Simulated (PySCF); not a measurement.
## Electronic structure of C$_{8}$H$_{16}$O$_{2}$Si (Si(vinyl)2(OEt)2) in real space

```xyz
27

Si    0.3064   -0.2148    0.4214
C     0.2615   -0.5899    2.2399
C    -0.3780   -1.6565    2.7337
H     0.7645    0.0891    2.9417
H    -0.8949   -2.3586    2.0706
H    -0.4166   -1.8712    3.8079
C     2.0584   -0.1184   -0.2125
C     3.1252   -0.4616    0.5197
H     2.2317    0.2444   -1.2354
H     3.0213   -0.8317    1.5465
H     4.1492   -0.3988    0.1332
O    -0.4542    1.2154    0.0270
C     0.0057    2.5054    0.3376
C    -0.6765    3.5172   -0.5541
H    -0.2078    2.7365    1.3990
H     1.1050    2.5718    0.2148
H    -0.3567    4.5399   -0.3031
H    -0.4366    3.3252   -1.6108
H    -1.7685    3.4534   -0.4365
O    -0.5777   -1.4063   -0.3113
C    -0.9366   -1.4299   -1.6731
C    -1.9766   -2.5017   -1.8997
H    -1.3298   -0.4431   -1.9781
H    -0.0437   -1.6314   -2.2957
H    -2.2615   -2.5518   -2.9615
H    -1.5874   -3.4853   -1.5959
H    -2.8785   -2.2930   -1.3051
```

Geometry: PBE0-D3(BJ)/def2-SVP.

Computed with PySCF, PBE0/pcSseg-1, SCF density, gas phase, non-relativistic.

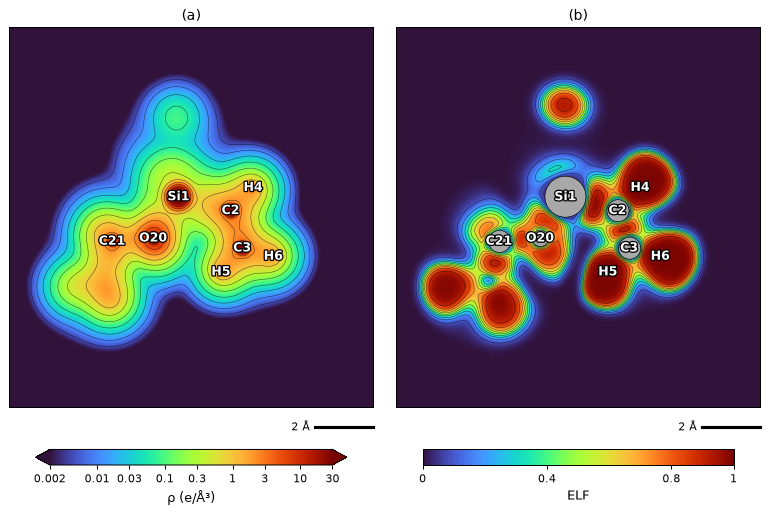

Figure 1. (a) total electron density; (b) electron localisation function on the plane of atoms Si1, C2 and C3. Grey discs cover the atomic cores in the ELF map.

### What do the fields say about this system?

The plane passes through Si, C, H and O nuclei.
C–C (1.34 Å): ρ is about 2.2 e/Å³ halfway; the ELF peaks at about 0.90 between the atoms; a multiple bond.
C–O (1.41 Å): ρ is about 2 e/Å³ halfway, with its minimum of 1.7 e/Å³ about 0.5 Å from C; the ELF peaks at about 0.85 between the atoms: a shared but strongly polarised pair.
Si–O (1.65 Å): ρ is about 1.1 e/Å³ halfway; the ELF peaks at about 0.85 between the atoms (a shared but strongly polarised pair).
C–Si (1.86 Å): ρ is about 1 e/Å³ halfway; the ELF peaks at about 1 between the atoms: a covalent bond.
C–H (1.10 Å): the density is about 2 e/Å³ at the midpoint; the ELF climbs to about 1 towards the hydrogen, as it does in any bond to H (a covalent bond by its length).
The ELF also peaks beside O20, away from the bonds: lone-pair regions.

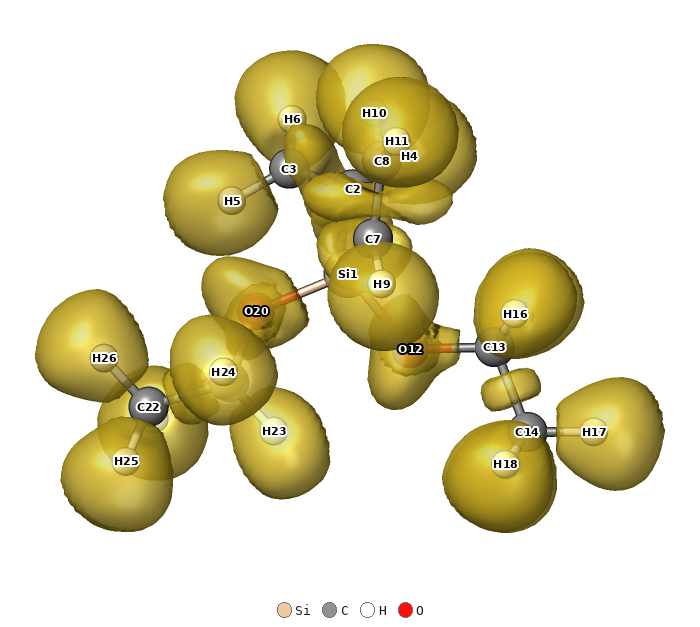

Figure 2. Isosurface of the electron localisation function at 0.75 (yellow), seen across its widest extent. Core shells and regions of very low density are left out.

### Describe the localisation domains.

At this value the surface marks out four regions between bonded C–C atoms (shared pairs), two regions between bonded C–Si atoms (shared pairs), 16 regions around hydrogen nuclei and two regions on O in which the atom's valence shell and bonds are merged. Along the contacts the grid gives the following. C–O (1.40 Å): the ELF peaks at about 0.85 between the atoms, as expected for a polar covalent bond.

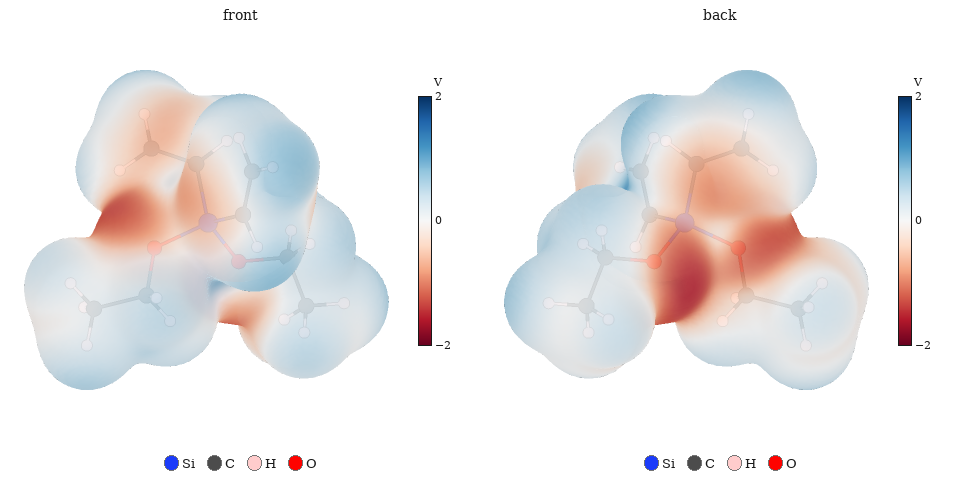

Figure 3. The molecular electrostatic potential painted on the density surface at 0.002 e/bohr³, seen from the front and from behind; red is negative and blue positive.

### Describe the electrostatic potential map.

The most negative region (about −1.5 V) lies over O12, the most positive (about +0.9 V) over Si1 and C13. O12 is a likely acceptor of a hydrogen bond.

### What dipole moment does the calculation give?

Its dipole moment is 1.36 D.

Timing: the PBE0/pcSseg-1 NMR shielding run behind this (27 atoms in its input) took 38 s (wall time) on 2 threads of AMD EPYC 9R45, with a peak memory of 2.2 GiB. The host was shared with other jobs, which can slow a run.
